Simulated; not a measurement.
## Run report: C₄H₉I, frequency calculation

- system: C₄H₉I (tert-butyl iodide), SMILES CC(C)(C)I
- method: HF/3-21G, RHF

The geometry was optimised with HF/3-21G. Figures and captions count atoms from 1; the log counts them from 0 in places.

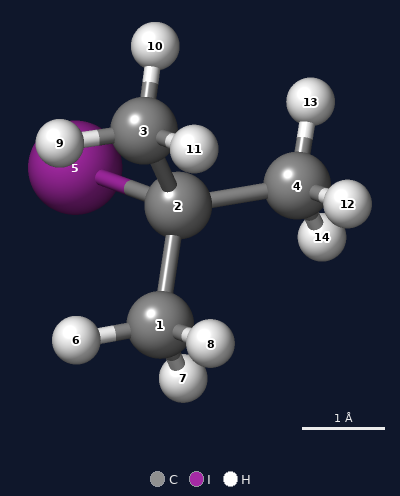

**Figure 1.** The input geometry (ball-and-stick view, seen at a tilt; atoms are numbered from 1 in the order of the input).

### Input file
```yaml
crystal:
  periodic: [false, false, false]
  atoms:
    - symbol: C
      position_ang: [-1.349322, 0.493903, 0.273581]
    - symbol: C
      position_ang: [0.105817, 0.279259, -0.158899]
    - symbol: C
      position_ang: [1.004144, 0.050942, 1.062338]
    - symbol: C
      position_ang: [0.211123, -0.898639, -1.134608]
    - symbol: I
      position_ang: [0.803258, 2.119886, -1.206209]
    - symbol: H
      position_ang: [-1.438283, 1.331756, 0.952564]
    - symbol: H
      position_ang: [-1.991339, 0.669515, -0.579593]
    - symbol: H
      position_ang: [-1.691453, -0.402578, 0.784562]
    - symbol: H
      position_ang: [0.948463, 0.882532, 1.752474]
    - symbol: H
      position_ang: [2.036725, -0.088627, 0.770399]
    - symbol: H
      position_ang: [0.665754, -0.846243, 1.574572]
    - symbol: H
      position_ang: [-0.128528, -1.797332, -0.625862]
    - symbol: H
      position_ang: [1.232488, -1.051641, -1.457615]
    - symbol: H
      position_ang: [-0.408828, -0.742721, -2.007694]
basis:
  gaussian:
    orbitals: 3-21G.json
phonons:
  temperatures: {t_min: 298.15, t_max: 298.15, t_step: 1}
hamiltonian:
  xc: hf
```

Launched with:
```bash
dft run molecule.yaml --threads 1 --pin off --max-ram 3480MiB --events-out events.jsonl --progress --plain --runs-dir runs
```

### The program's output
```
Functional definition: HF
  name "HF"
  exchange = exact_x
  correlation = 0
1186 factors; integrals over basis functions are off by at most 4.9e-4 eV
mean field evaluation 1: about -191667.0105 eV, gradient 2.7e1 eV
mean field evaluation 2: about -191667.0004 eV, gradient 2.7e1 eV
mean field evaluation 4: about -191668.8142 eV, gradient 2.4e0 eV
mean field evaluation 8: about -191668.8322 eV, gradient 9.6e-3 eV
mean field -191668.83215519 eV, -7043.6996639025 hartree, gradient 1.2e-5 eV, S^2 0.000000; 0 other end points of the search recorded, 0 dependent functions left out
the calculation of the forces begins
reference -191668.83215519 eV, -7043.6996639025 hartree; 43, 43 occupied and 44, 44 virtual orbitals, 1186 factors
these checks for a lower state are left out or cut short: stability, starts, cluster_reference, orbital_swaps, neighbouring_geometries, increment
1186 factors; integrals over basis functions are off by at most 4.9e-4 eV
mean field evaluation 16: about -191668.8320 eV, gradient 2.2e-6 eV
mean field -191668.83199781 eV, -7043.6996581191 hartree, gradient 2.2e-6 eV, S^2 0.000000; 0 other end points of the search recorded, 0 dependent functions left out
[... from here on the field's lines of each further geometry are left out, up to the last ...]
the calculation of the forces begins
reference -191668.83207449 eV, -7043.6996609369 hartree; 43, 43 occupied and 44, 44 virtual orbitals, 1186 factors
these checks for a lower state are left out or cut short: stability, starts, cluster_reference, orbital_swaps, neighbouring_geometries, increment
1186 factors; integrals over basis functions are off by at most 4.9e-4 eV
mean field -191668.83207428 eV, -7043.6996609293 hartree, gradient 2.3e-6 eV, S^2 0.000000; 0 other end points of the search recorded, 0 dependent functions left out
the calculation of the forces begins
reference -191668.83207428 eV, -7043.6996609293 hartree; 43, 43 occupied and 44, 44 virtual orbitals, 1186 factors
Total energy: -191668.83215519 eV, -7043.6996639025 hartree
Atom 0 at    -1.349322     0.493903     0.273581 Å, force    -0.000076    -0.000425     0.000178 eV/Å
Atom 1 at     0.105817     0.279259    -0.158899 Å, force    -0.000037     0.000006     0.000017 eV/Å
Atom 2 at     1.004144     0.050942     1.062338 Å, force    -0.000150    -0.000325     0.000112 eV/Å
Atom 3 at     0.211123    -0.898639    -1.134608 Å, force    -0.000136    -0.000291     0.000291 eV/Å
Atom 4 at     0.803258     2.119886    -1.206209 Å, force     0.000011    -0.000007    -0.000027 eV/Å
Atom 5 at    -1.438283     1.331756     0.952564 Å, force     0.000102    -0.000102    -0.000118 eV/Å
Atom 6 at    -1.991339     0.669515    -0.579593 Å, force     0.000187    -0.000020     0.000092 eV/Å
Atom 7 at    -1.691453    -0.402578     0.784562 Å, force     0.000130     0.000359    -0.000200 eV/Å
Atom 8 at     0.948463     0.882532     1.752474 Å, force    -0.000046    -0.000090    -0.000146 eV/Å
Atom 9 at     2.036725    -0.088627     0.770399 Å, force    -0.000195     0.000024    -0.000025 eV/Å
Atom 10 at     0.665754    -0.846243     1.574572 Å, force     0.000130     0.000345    -0.000195 eV/Å
Atom 11 at    -0.128528    -1.797332    -0.625862 Å, force     0.000137     0.000369    -0.000207 eV/Å
Atom 12 at     1.232488    -1.051641    -1.457615 Å, force    -0.000120     0.000094     0.000089 eV/Å
Atom 13 at    -0.408828    -0.742721    -2.007694 Å, force     0.000062     0.000065     0.000141 eV/Å
Dipole moment:    -0.176523    -0.465866     0.265076 e Å
Vibrations: 273.07 273.08 282.47 285.58 330.63 330.64 419.48 419.48 540.90 848.62 1013.25 1013.26 1099.38 1164.05 1164.05 1303.50 1354.86 1354.87 1573.39 1573.39 1598.25 1643.92 1653.84 1653.85 1668.50 1668.50 1682.24 3185.22 3185.22 3195.49 3256.26 3256.27 3262.96 3283.55 3288.29 3288.30 cm⁻¹, zero-point energy 3.557640 eV
```

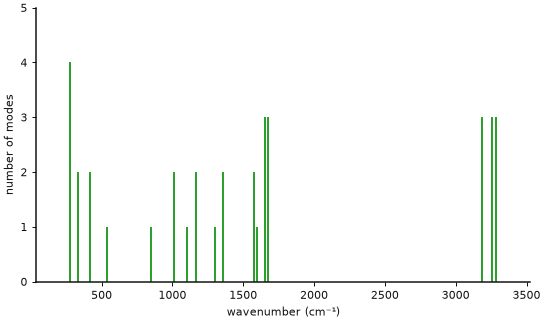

**Figure 2.** Harmonic vibrational wavenumbers from the force constants; neighbouring modes closer than 14 cm⁻¹ are counted in one stick. 36 modes from 273 to 3288 cm⁻¹, none imaginary.

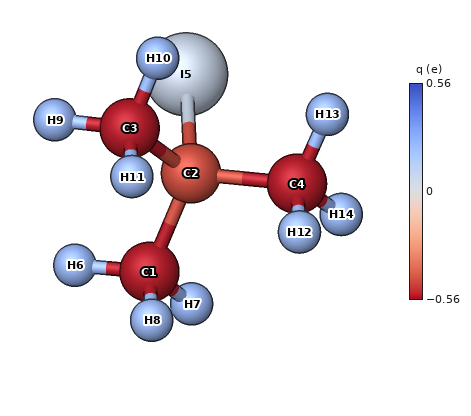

**Figure 3.** Mulliken charges, as the colour of each atom (ball-and-stick view, seen at a tilt; atoms are numbered from 1 in the order of the input; Mulliken charges depend strongly on the basis). By element: C −0.53 to −0.44, I +0.06 and H +0.21 to +0.22 e.

### Summary

| quantity | value |
| --- | --- |
| outcome | converged |
| total energy | −7043.699664 hartree |
| basis functions | 87 |
| largest force | 0.000 eV/Å |
| zero-point energy | 0.130741 hartree |
| dipole moment | 2.71 D |
| wavenumbers, lowest and highest | 273 and 3288 cm⁻¹ |
| hardware | 1 thread of Arm Neoverse V2, 24 GiB of memory available, shared host |
| wall time | 3.7 min |
| peak memory | 0.23 GiB |
